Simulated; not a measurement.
# Sr on Pt(100): change of the work function, part 2 of 5

Wanted: Δφ(θ) for Sr/Pt(100), starting from the hollow site.

Plane-wave DFT, PBE-D3(BJ), built-in PAW (the session's first sound run).

So far, work function, upper face (eV): step 2 (the clean slab) 5.63.

## 3. Adsorbate added, k-mesh 4×4×1, coverage 0.111 ML

System of this step: Sr/Pt(100). The cell holds 37 atoms: 36 Pt and 1 Sr. Cell: a = 8.316 Å, b = 8.316 Å, c = 26.733 Å, α = 90.0°, β = 90.0°, γ = 90.0°. Vacuum lies along c.

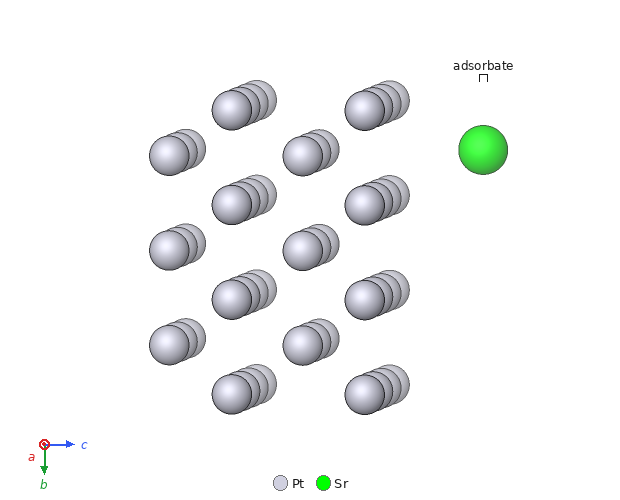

The cell of this step (platinum light grey, strontium green). Some periodic images of atoms are drawn too.

The clean slab as it ended is repeated in the plane and the adsorbate is set on one face; the cell's size fixes the coverage, and the k-mesh shrinks with it to keep the sampling density about even. Adsorbate and upper layers relax, since the dipole depends on the height.

input.yaml reads:

```yaml
crystal:
  lattice:
    - [8.3155757469, 0.0, 0.0]
    - [0.0, 8.3155757469, 0.0]
    - [0.0, 0.0, 26.7327229735]
  atoms:
    - { symbol: Pt, position: [0.1666666667, 0.1666666667, 0.3366660407] }
    - { symbol: Pt, position: [0.0, 0.0, 0.4099844228] }
    - { symbol: Pt, position: [0.1666666667, 0.1666666667, 0.4833447535] }
    - { symbol: Pt, position: [0.0, 0.0, 0.555970988] }
    - { symbol: Pt, position: [0.1666666667, 0.5, 0.3366660407] }
    - { symbol: Pt, position: [0.0, 0.3333333333, 0.4099844228] }
    - { symbol: Pt, position: [0.1666666667, 0.5, 0.4833447535] }
    - { symbol: Pt, position: [0.0, 0.3333333333, 0.555970988] }
    - { symbol: Pt, position: [0.1666666667, 0.8333333333, 0.3366660407] }
    - { symbol: Pt, position: [0.0, 0.6666666667, 0.4099844228] }
    - { symbol: Pt, position: [0.1666666667, 0.8333333333, 0.4833447535] }
    - { symbol: Pt, position: [0.0, 0.6666666667, 0.555970988] }
    - { symbol: Pt, position: [0.5, 0.1666666667, 0.3366660407] }
    - { symbol: Pt, position: [0.3333333333, 0.0, 0.4099844228] }
    - { symbol: Pt, position: [0.5, 0.1666666667, 0.4833447535] }
    - { symbol: Pt, position: [0.3333333333, 0.0, 0.555970988] }
    - { symbol: Pt, position: [0.5, 0.5, 0.3366660407] }
    - { symbol: Pt, position: [0.3333333333, 0.3333333333, 0.4099844228] }
    - { symbol: Pt, position: [0.5, 0.5, 0.4833447535] }
    - { symbol: Pt, position: [0.3333333333, 0.3333333333, 0.555970988] }
    - { symbol: Pt, position: [0.5, 0.8333333333, 0.3366660407] }
    - { symbol: Pt, position: [0.3333333333, 0.6666666667, 0.4099844228] }
    - { symbol: Pt, position: [0.5, 0.8333333333, 0.4833447535] }
    - { symbol: Pt, position: [0.3333333333, 0.6666666667, 0.555970988] }
    - { symbol: Pt, position: [0.8333333333, 0.1666666667, 0.3366660407] }
    - { symbol: Pt, position: [0.6666666667, 0.0, 0.4099844228] }
    - { symbol: Pt, position: [0.8333333333, 0.1666666667, 0.4833447535] }
    - { symbol: Pt, position: [0.6666666667, 0.0, 0.555970988] }
    - { symbol: Pt, position: [0.8333333333, 0.5, 0.3366660407] }
    - { symbol: Pt, position: [0.6666666667, 0.3333333333, 0.4099844228] }
    - { symbol: Pt, position: [0.8333333333, 0.5, 0.4833447535] }
    - { symbol: Pt, position: [0.6666666667, 0.3333333333, 0.555970988] }
    - { symbol: Pt, position: [0.8333333333, 0.8333333333, 0.3366660407] }
    - { symbol: Pt, position: [0.6666666667, 0.6666666667, 0.4099844228] }
    - { symbol: Pt, position: [0.8333333333, 0.8333333333, 0.4833447535] }
    - { symbol: Pt, position: [0.6666666667, 0.6666666667, 0.555970988] }
    - { symbol: Sr, position: [0.1666666667, 0.1666666667, 0.6633339593] }
kpoints:
  mp_grid: { grid: [4, 4, 1] }
hamiltonian:
  xc: pbe
  dispersion: d3bj
scf:
  occupations: { method: fermi_dirac, width: 0.1 }
  convergence: { dr2_threshold: 1.0e-08 }
efield:
  axis: 3
  dipole_correction: true
  ramp_position: 0.97
  ramp_width: 0.06
relax:
  f_tol: 0.02
  max_steps: 60
  constraints:
    - { sites: [0, 1, 4, 5, 8, 9, 12, 13, 16, 17, 20, 21, 24, 25, 28, 29, 32, 33] }
output:
  bader: true
  write_potential: true
  write_density: true
  volumetric_format: npy
```

Run with:

```console
> dft run input.yaml --threads 4 --pin off --max-ram 12288MiB --backend cpu --events-out ev --progress --plain --runs-dir out
```

Numbers of over 12 decimals in the logs are rounded to 6 here.

Log:

```text
[...]
Crystal: 37 atoms, lattice volume = 1848.536 Å³
Basis set: ecut = 420 eV, 36145 PW (Γ), exchange–correlation on 120×120×360 points (8 copies of the dense FFT grid, shifted against one another)
Bands: 395, of which v1, the nominal top of the filled ones, is band 329 counted from 1 (328 counted from 0)
Symmetry: 8 space group operations
[...]
k-points: 6 of 16
[...]
SCF iter   1: F=—  HF=-454380.751953 eV  |F-HF|=—  |Δ(HF+E_count)|=         —  Δρ=9.69e-3  dr2=2.07e1  ethr=1.77e-3  p=1.042 e·Å  D=1.02e-1 V/Å  ΔV_dip=-2.73 eV  dr2_dipole=5.12e0  V_vac-E_F(+/−)=2.38/5.10 eV  ⟨swp⟩=8.3  Hψ=10560  notcnv=0  defer=24
[...]
SCF iter  13: F=-454380.351474 eV  HF=-454380.351474 eV  |F-HF|=6.29e-9  |Δ(HF+E_count)|=   6.28e-8  Δρ=2.50e-7  dr2=2.61e-9  ethr=1.52e-12  p=1.278 e·Å  D=1.25e-1 V/Å  ΔV_dip=-3.34 eV  dr2_dipole=9.59e-11  V_vac-E_F(+/−)=2.30/5.65 eV  ⟨swp⟩=10.0  Hψ=16550  notcnv=0
SCF 1 converged in 13 iterations: F = -454380.351474 eV  dr2 = 2.61e-9
[...]
relax step   1: F+E_penalty+E_count = -454380.35147423 eV  Δ(F+E_penalty+E_count) = +0.000e0 eV  max|allowed force component| = 2.502e0 eV/Å  Δτ_max = 0.0000 Å  (13 SCF iters, accepted)
[...]
SCF iter   1: F=—  HF=-454380.945216 eV  |F-HF|=—  |Δ(HF+E_count)|=         —  Δρ=2.53e-3  dr2=8.65e-1  ethr=1.02e-4  p=1.278 e·Å  D=1.25e-1 V/Å  ΔV_dip=-3.34 eV  dr2_dipole=2.42e-1  V_vac-E_F(+/−)=2.32/5.66 eV  ⟨swp⟩=2.2  Hψ=8566  notcnv=0  defer=140
[...]
eigensolver tolerance schedule calibrated: the retry pair's looser diagonalisation under-reported the residual by θ = 0.23 (0.15/decade); ethr = c·dr2/N_el runs at the constant in force after the calibration composes with the one it found (an armed cap, an earlier calibration), c = 4.3e-2
[...]
SCF iter   2: F=—  HF=-454380.921369 eV  |F-HF|=—  |Δ(HF+E_count)|=   2.38e-2  Δρ=1.17e-3  dr2=6.26e-2  ethr=5.64e-5  p=1.276 e·Å  D=1.25e-1 V/Å  ΔV_dip=-3.34 eV  dr2_dipole=1.15e-3  V_vac-E_F(+/−)=2.31/5.65 eV  ⟨swp⟩=2.8  Hψ=3571  notcnv=0  defer=140
[...]
SCF iter  12: F=-454380.912477 eV  HF=-454380.912477 eV  |F-HF|=5.59e-9  |Δ(HF+E_count)|=   3.51e-8  Δρ=2.43e-7  dr2=2.68e-9  ethr=1.00e-12  p=1.289 e·Å  D=1.26e-1 V/Å  ΔV_dip=-3.37 eV  dr2_dipole=9.77e-12  V_vac-E_F(+/−)=2.28/5.65 eV  ⟨swp⟩=9.5  Hψ=15263  notcnv=0
SCF 2 converged in 12 iterations: F = -454380.912477 eV  dr2 = 2.68e-9
relax step   2: F+E_penalty+E_count = -454380.91247674 eV  Δ(F+E_penalty+E_count) = -5.610e-1 eV  max|allowed force component| = 2.168e0 eV/Å  Δτ_max = 0.1977 Å  (12 SCF iters, accepted)
SCF iter   1: F=—  HF=-454381.309313 eV  |F-HF|=—  |Δ(HF+E_count)|=         —  Δρ=2.35e-3  dr2=4.96e-1  ethr=1.18e-3  p=1.289 e·Å  D=1.26e-1 V/Å  ΔV_dip=-3.37 eV  dr2_dipole=1.23e-1  V_vac-E_F(+/−)=2.29/5.66 eV  ⟨swp⟩=7.2  Hψ=6245  notcnv=0  defer=150
[...]
SCF iter  12: F=-454381.294628 eV  HF=-454381.294628 eV  |F-HF|=1.74e-8  |Δ(HF+E_count)|=   3.99e-8  Δρ=3.42e-7  dr2=4.92e-9  ethr=1.52e-12  p=1.210 e·Å  D=1.18e-1 V/Å  ΔV_dip=-3.17 eV  dr2_dipole=7.73e-12  V_vac-E_F(+/−)=2.49/5.66 eV  ⟨swp⟩=9.5  Hψ=15339  notcnv=0
SCF 3 converged in 12 iterations: F = -454381.294628 eV  dr2 = 4.92e-9
[...]
relax step   3: F+E_penalty+E_count = -454381.29462802 eV  Δ(F+E_penalty+E_count) = -3.822e-1 eV  max|allowed force component| = 1.279e0 eV/Å  Δτ_max = 0.1961 Å  (12 SCF iters, accepted)
[...]
relax step   4: F+E_penalty+E_count = -454381.43291934 eV  Δ(F+E_penalty+E_count) = -1.383e-1 eV  max|allowed force component| = 1.047e-1 eV/Å  Δτ_max = 0.1949 Å  (12 SCF iters, accepted)
[...]
relax step   5: F+E_penalty+E_count = -454381.44306690 eV  Δ(F+E_penalty+E_count) = -1.015e-2 eV  max|allowed force component| = 4.881e-2 eV/Å  Δτ_max = 0.0384 Å  (10 SCF iters, accepted)
SCF iter   1: F=—  HF=-454381.444949 eV  |F-HF|=—  |Δ(HF+E_count)|=         —  Δρ=2.47e-4  dr2=1.27e-3  ethr=1.17e-6  p=1.079 e·Å  D=1.06e-1 V/Å  ΔV_dip=-2.82 eV  dr2_dipole=2.22e-4  V_vac-E_F(+/−)=2.83/5.66 eV  ⟨swp⟩=3.2  Hψ=4227  notcnv=0  defer=196
[...]
SCF iter   8: F=-454381.443463 eV  HF=-454381.443463 eV  |F-HF|=4.71e-8  |Δ(HF+E_count)|=   1.16e-7  Δρ=5.17e-7  dr2=6.70e-9  ethr=1.52e-12  p=1.079 e·Å  D=1.06e-1 V/Å  ΔV_dip=-2.82 eV  dr2_dipole=3.46e-11  V_vac-E_F(+/−)=2.83/5.66 eV  ⟨swp⟩=9.7  Hψ=18305  notcnv=0
SCF 6 converged in 8 iterations: F = -454381.443463 eV  dr2 = 6.70e-9
relax step   6: F+E_penalty+E_count = -454381.44346277 eV  Δ(F+E_penalty+E_count) = -3.959e-4 eV  max|allowed force component| = 3.258e-3 eV/Å  Δτ_max = 0.0066 Å  (8 SCF iters, accepted)
NSCF: frozen V_eff on 6 k-points
[...]
WARN: The output density's exchange-correlation potential varies sharply where the density is thin. Do not read a vacuum level from v_tot or v_xc, or from such a field of the output density. On a cell that repeats whose density bears no net charge and no dipole along the vacuum's axis use v_es (v_loc + v_h of the components); under efield.dipole_correction with no amplitude use v_es + v_field, which holds any externa [...]
SCF converged after 8 iterations
Free energy (F): -454381.443463 eV
[...]
Internal energy: -454379.463718 eV  (E = F + TS)
E sigma→0 (E₀):  -454380.453590 eV
Entropy (-TS):   -1.979745 eV (-53.507 meV/atom)
Fermi energy:    4.066453 eV
Dipole field:    D = 0.105637 V/Å  (p = 1.079150 e·Å, saw-weighted, corrected)
Work function:   Φ+ = 2.8335 eV   Φ− = 5.6574 eV
[...]
--- Forces (eV/Å), atoms counted from 1 ---
  atom   1  Pt    -0.00000000     0.00000000     0.10780244
  atom   2  Pt     0.02805683     0.02805683    -0.00123864
  atom   3  Pt    -0.00000000     0.00000000    -0.00325764
  atom   4  Pt    -0.00086432    -0.00086432     0.00065627
  atom   5  Pt     0.00000000     0.00817533     0.09740708
  atom   6  Pt     0.02805683    -0.02805683    -0.00123864
  atom   7  Pt     0.00000000    -0.00074369    -0.00202358
  atom   8  Pt    -0.00086432     0.00086432     0.00065627
  atom   9  Pt     0.00000000    -0.00817533     0.09740708
  atom  10  Pt     0.00640684     0.00000000    -0.10202888
  atom  11  Pt     0.00000000     0.00074369    -0.00202358
  atom  12  Pt    -0.00031979     0.00000000    -0.00055297
  atom  13  Pt     0.00817533     0.00000000     0.09740708
  atom  14  Pt    -0.02805683     0.02805683    -0.00123864
  atom  15  Pt    -0.00074369     0.00000000    -0.00202358
  atom  16  Pt     0.00086432    -0.00086432     0.00065627
  atom  17  Pt     0.01602907     0.01602907     0.07997748
  atom  18  Pt    -0.02805683    -0.02805683    -0.00123864
  atom  19  Pt    -0.00111005    -0.00111005    -0.00133666
  atom  20  Pt     0.00086432     0.00086432     0.00065627
  atom  21  Pt     0.01602907    -0.01602907     0.07997748
  atom  22  Pt    -0.00640684     0.00000000    -0.10202888
  atom  23  Pt    -0.00111005     0.00111005    -0.00133666
  atom  24  Pt     0.00031979     0.00000000    -0.00055297
  atom  25  Pt    -0.00817533     0.00000000     0.09740708
  atom  26  Pt     0.00000000     0.00640684    -0.10202888
  atom  27  Pt     0.00074369     0.00000000    -0.00202358
  atom  28  Pt     0.00000000    -0.00031979    -0.00055297
  atom  29  Pt    -0.01602907     0.01602907     0.07997748
  atom  30  Pt     0.00000000    -0.00640684    -0.10202888
  atom  31  Pt     0.00111005    -0.00111005    -0.00133666
  atom  32  Pt     0.00000000     0.00031979    -0.00055297
  atom  33  Pt    -0.01602907    -0.01602907     0.07997748
  atom  34  Pt     0.00000000     0.00000000    -0.38753538
  atom  35  Pt     0.00111005     0.00111005    -0.00133666
  atom  36  Pt     0.00000000     0.00000000     0.00136238
  atom  37  Sr    -0.00000000     0.00000000    -0.00190668
  max |Σ_I F_I| component: 9.45e-5 eV/Å
--- Band table (eV; the first three rows and the last of 6) ---
  k-point 0: bands = [... 325 lower, 3.6859, 3.7339, 3.9202, 3.9711, 4.0054, 4.0054, 4.0093, 4.0238, ... 62 higher]
  k-point 1: bands = [... 325 lower, 3.9627, 3.9876, 4.0162, 4.0245, 4.0289, 4.0598, 4.0740, 4.0821, ... 62 higher]
  k-point 2: bands = [... 325 lower, 3.9999, 4.0063, 4.0362, 4.0509, 4.0671, 4.0691, 4.0860, 4.1795, ... 62 higher]
  k-point 5: bands = [... 325 lower, 4.0745, 4.0876, 4.0889, 4.2126, 4.2126, 4.2350, 4.2385, 4.5368, ... 62 higher]
--- Relaxed structure (6 steps of the walk, 6 accepted, 0 SCFs on fresh bases) ---
  F+E_penalty+E_count = -454381.44346277 eV   max|allowed force component| = 3.258e-3 eV/Å
  atoms:
    - { symbol: Pt, position: [0.166667, 0.166667, 0.3366660407] }
    - { symbol: Pt, position: [1.6666659794015235e-11, 1.6666659794015235e-11, 0.4099844228] }
    - { symbol: Pt, position: [0.166667, 0.166667, 0.484442] }
    - { symbol: Pt, position: [-0.00219158, -0.00219158, 0.557499] }
    - { symbol: Pt, position: [0.166667, 0.500000, 0.3366660407] }
    - { symbol: Pt, position: [1.6666659794015235e-11, 0.333333, 0.4099844228] }
    - { symbol: Pt, position: [0.166667, 0.499947, 0.483767] }
    - { symbol: Pt, position: [-0.00219158, 0.335525, 0.557499] }
    - { symbol: Pt, position: [0.166667, 0.833333, 0.3366660407] }
    - { symbol: Pt, position: [1.6666659794015235e-11, 0.666667, 0.4099844228] }
    - { symbol: Pt, position: [0.166667, 0.833387, 0.483767] }
    - { symbol: Pt, position: [-0.000509492, 0.666667, 0.556832] }
    - { symbol: Pt, position: [0.500000, 0.166667, 0.3366660407] }
    - { symbol: Pt, position: [0.333333, 1.6666659794015235e-11, 0.4099844228] }
    - { symbol: Pt, position: [0.499947, 0.166667, 0.483767] }
    - { symbol: Pt, position: [0.335525, -0.00219158, 0.557499] }
    - { symbol: Pt, position: [0.500000, 0.500000, 0.3366660407] }
    - { symbol: Pt, position: [0.333333, 0.333333, 0.4099844228] }
    - { symbol: Pt, position: [0.500469, 0.500469, 0.483349] }
    - { symbol: Pt, position: [0.335525, 0.335525, 0.557499] }
    - { symbol: Pt, position: [0.500000, 0.833333, 0.3366660407] }
    - { symbol: Pt, position: [0.333333, 0.666667, 0.4099844228] }
    - { symbol: Pt, position: [0.500469, 0.832864, 0.483349] }
    - { symbol: Pt, position: [0.333843, 0.666667, 0.556832] }
    - { symbol: Pt, position: [0.833333, 0.166667, 0.3366660407] }
    - { symbol: Pt, position: [0.666667, 1.6666659794015235e-11, 0.4099844228] }
    - { symbol: Pt, position: [0.833387, 0.166667, 0.483767] }
    - { symbol: Pt, position: [0.666667, -0.000509492, 0.556832] }
    - { symbol: Pt, position: [0.833333, 0.500000, 0.3366660407] }
    - { symbol: Pt, position: [0.666667, 0.333333, 0.4099844228] }
    - { symbol: Pt, position: [0.832864, 0.500469, 0.483349] }
    - { symbol: Pt, position: [0.666667, 0.333843, 0.556832] }
    - { symbol: Pt, position: [0.833333, 0.833333, 0.3366660407] }
    - { symbol: Pt, position: [0.666667, 0.666667, 0.4099844228] }
    - { symbol: Pt, position: [0.832864, 0.832864, 0.483349] }
    - { symbol: Pt, position: [0.666667, 0.666667, 0.556788] }
    - { symbol: Sr, position: [0.166667, 0.166667, 0.640029] }
--- Bader charges: 37 sites ---
  site symbol  charge [e]  shift [e]
     0     Pt     -0.0531     0.0000
     1     Pt      0.0525     0.0000
     2     Pt      0.0402     0.0000
     3     Pt     -0.2990     0.0000
     4     Pt     -0.0546     0.0000
     5     Pt      0.0525     0.0000
     6     Pt      0.0393     0.0000
     7     Pt     -0.2990     0.0000
     8     Pt     -0.0546     0.0000
     9     Pt      0.0529     0.0000
    10     Pt      0.0393     0.0000
    11     Pt     -0.1054     0.0000
    12     Pt     -0.0546     0.0000
    13     Pt      0.0525     0.0000
    14     Pt      0.0393     0.0000
    15     Pt     -0.2990     0.0000
    16     Pt     -0.0518     0.0000
    17     Pt      0.0525     0.0000
    18     Pt      0.0428     0.0000
    19     Pt     -0.2990     0.0000
    20     Pt     -0.0518     0.0000
    21     Pt      0.0529     0.0000
    22     Pt      0.0428     0.0000
    23     Pt     -0.1054     0.0000
    24     Pt     -0.0546     0.0000
    25     Pt      0.0529     0.0000
    26     Pt      0.0393     0.0000
    27     Pt     -0.1054     0.0000
    28     Pt     -0.0519     0.0000
    29     Pt      0.0529     0.0000
    30     Pt      0.0428     0.0000
    31     Pt     -0.1054     0.0000
    32     Pt     -0.0519     0.0000
    33     Pt      0.0578     0.0000
    34     Pt      0.0428     0.0000
    35     Pt     -0.0843     0.0000
    36     Sr      1.3332     0.0000
  estimated error of the sums over rays = 5.2e-4 e
```

Elapsed: 18 min, on 4 threads of Arm Neoverse V2, shared host; peak memory 9.2 GiB.

Step by step:

```
step  energy less that of the first step (eV)  largest force component (eV/Å)
   1                                   0.0000                          2.5017
   2                                  -0.5610                          2.1679
   3                                  -0.9432                          1.2789
   4                                  -1.0814                          0.1047
   5                                  -1.0916                          0.0488
   6                                  -1.0920                          0.0033
```

The run keeps the 8 symmetry operations that it works with, so distortions that break them were not tested.

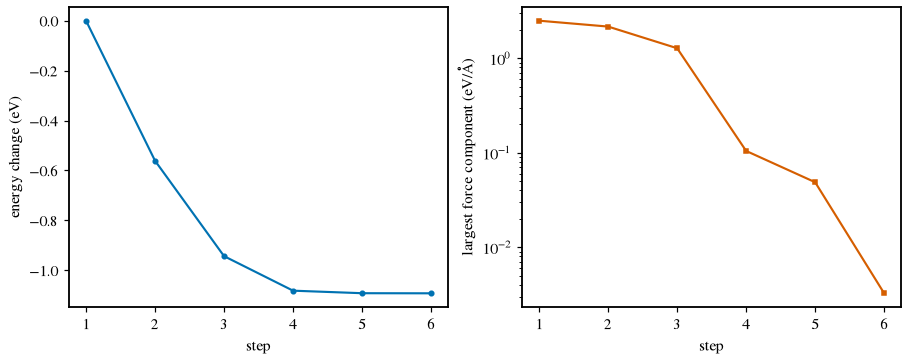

Energy and largest force along the relaxation.

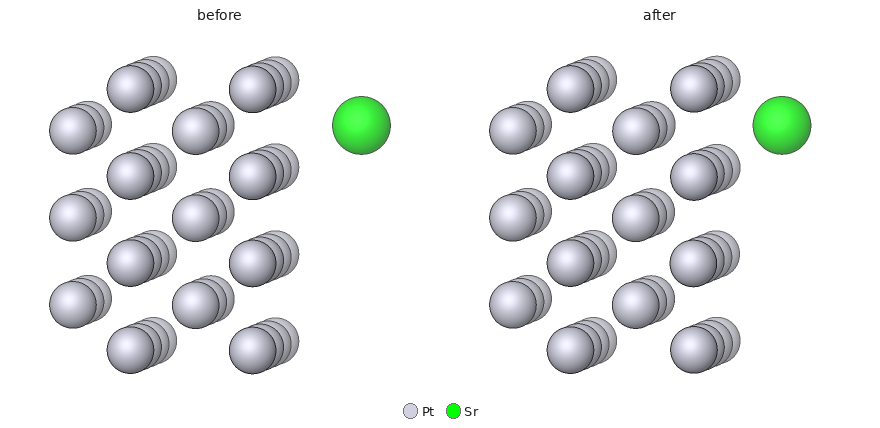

The structure before and after the relaxation, drawn at the same scale.

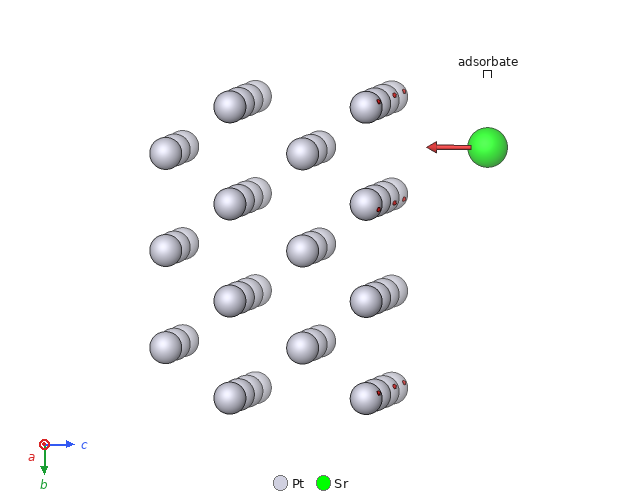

Displacements in the relaxation, exaggerated; the longest in the cell stands for 0.62 Å. Some periodic images of atoms are drawn too.

The atoms that moved most (Å):

```
atom      dx      dy      dz  length
Sr37   0.000   0.000  -0.623   0.623
 Pt4  -0.018  -0.018   0.041   0.048
Pt16   0.018  -0.018   0.041   0.048
 Pt8  -0.018   0.018   0.041   0.048
Pt20   0.018   0.018   0.041   0.048
 Pt3   0.000   0.000   0.029   0.029
Pt28   0.000  -0.004   0.023   0.023
Pt12  -0.004   0.000   0.023   0.023
```

Final coordinates:

```cif
data_structure
_symmetry_space_group_name_H-M 'P 1'
_symmetry_Int_Tables_number 1
_cell_length_a 8.3156
_cell_length_b 8.3156
_cell_length_c 26.7327
_cell_angle_alpha 90.000
_cell_angle_beta 90.000
_cell_angle_gamma 90.000
_cell_volume 1848.54
loop_
_atom_site_label
_atom_site_type_symbol
_atom_site_fract_x
_atom_site_fract_y
_atom_site_fract_z
_atom_site_occupancy
Pt1 Pt 0.16667 0.16667 0.33667 1
Pt2 Pt 0.00000 0.00000 0.40998 1
Pt3 Pt 0.16667 0.16667 0.48444 1
Pt4 Pt 0.99781 0.99781 0.55750 1
Pt5 Pt 0.16667 0.50000 0.33667 1
Pt6 Pt 0.00000 0.33333 0.40998 1
Pt7 Pt 0.16667 0.49995 0.48377 1
Pt8 Pt 0.99781 0.33552 0.55750 1
Pt9 Pt 0.16667 0.83333 0.33667 1
Pt10 Pt 0.00000 0.66667 0.40998 1
Pt11 Pt 0.16667 0.83339 0.48377 1
Pt12 Pt 0.99949 0.66667 0.55683 1
Pt13 Pt 0.50000 0.16667 0.33667 1
Pt14 Pt 0.33333 0.00000 0.40998 1
Pt15 Pt 0.49995 0.16667 0.48377 1
Pt16 Pt 0.33552 0.99781 0.55750 1
Pt17 Pt 0.50000 0.50000 0.33667 1
Pt18 Pt 0.33333 0.33333 0.40998 1
Pt19 Pt 0.50047 0.50047 0.48335 1
Pt20 Pt 0.33552 0.33552 0.55750 1
Pt21 Pt 0.50000 0.83333 0.33667 1
Pt22 Pt 0.33333 0.66667 0.40998 1
Pt23 Pt 0.50047 0.83286 0.48335 1
Pt24 Pt 0.33384 0.66667 0.55683 1
Pt25 Pt 0.83333 0.16667 0.33667 1
Pt26 Pt 0.66667 0.00000 0.40998 1
Pt27 Pt 0.83339 0.16667 0.48377 1
Pt28 Pt 0.66667 0.99949 0.55683 1
Pt29 Pt 0.83333 0.50000 0.33667 1
Pt30 Pt 0.66667 0.33333 0.40998 1
Pt31 Pt 0.83286 0.50047 0.48335 1
Pt32 Pt 0.66667 0.33384 0.55683 1
Pt33 Pt 0.83333 0.83333 0.33667 1
Pt34 Pt 0.66667 0.66667 0.40998 1
Pt35 Pt 0.83286 0.83286 0.48335 1
Pt36 Pt 0.66667 0.66667 0.55679 1
Sr37 Sr 0.16667 0.16667 0.64003 1
```

This step gave:

```
energy at zero smearing        : -454380.4536 eV
work function, upper face      : 2.833 eV
work function, lower face      : 5.657 eV
dipole along the normal        : 1.079 e·Å
step between the vacuum levels : -2.824 eV
```

Running mean over 1.96 Å of the planar mean; the ramp of the sawtooth is left out. Table of electron's electrostatic potential energy less the Fermi level by z:

```
z (Å)  electron's electrostatic potential energy less the Fermi level (eV)
    4                                                                 5.66
    6                                                                 5.62
    8                                                                -3.03
   10                                                                -12.0
   12                                                                -12.2
   14                                                                -12.0
   16                                                                -2.97
   18                                                                 1.95
   20                                                                 2.83
   22                                                                 2.83
```

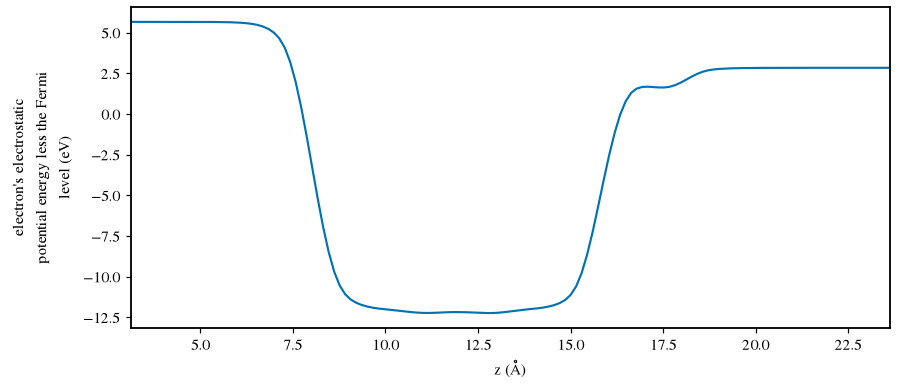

Electron's electrostatic potential energy less the Fermi level, plotted against z.

The relaxation took 6 steps and lowered the energy by 1.1 eV; the largest force on the free atoms ends at 0.0033 eV/Å.

The covered face has 2.83 eV, -2.80 eV against the clean one; the bare back face has moved by +0.02 eV, a measure of how thin the slab is.

(Part 2 of 5 ends here.)

[Logs are printed without paths, hosts, clocks, repeated set-up lines and the standing remarks that a program may print on its own settings, such as how far it seeks lower states.]

[Hosts, paths, dates, database ids (printed as entryN), source tags and the programs' standing remarks are cut or masked in the printed files.]

[Maps of the electrostatic potential energy from the program leave out the sawtooth potential of an applied field or a dipole correction, so their vacuum need not be flat; planar profiles and work functions include it.]
